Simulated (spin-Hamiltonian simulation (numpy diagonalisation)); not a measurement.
# A carbon triplet: spin levels against field

Levels of a spin Hamiltonian for a carbon centre with spin 1 with the field along x. Spin S = 1; g⊥ = 2.0029 and g∥ = 2.0037; D = −1480 MHz; E = −173 MHz; A⊥(¹³C) = 75.0 MHz and A∥(¹³C) = 135 MHz.

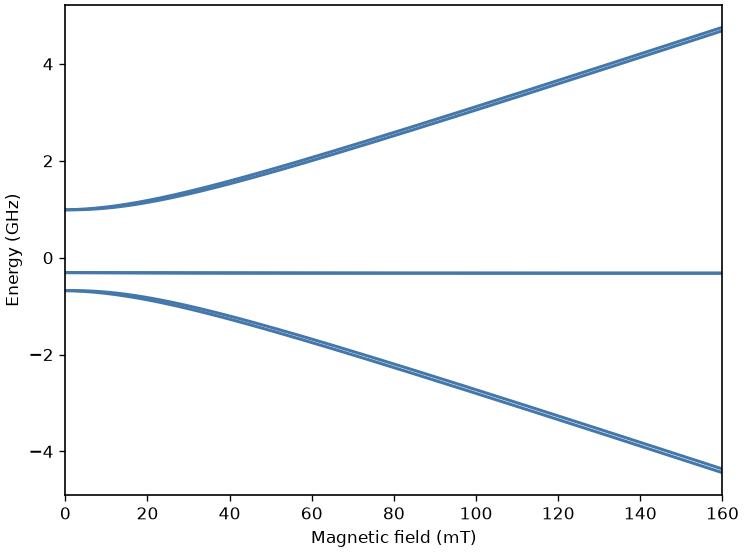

The diagram has 6 levels: 2S + 1 = 3 for the electron spin times 2I + 1 = 2 for the ¹³C nucleus. At zero field they fall into three groups between 0 and 1670 MHz above the lowest.

Values given without a source come from calculations.
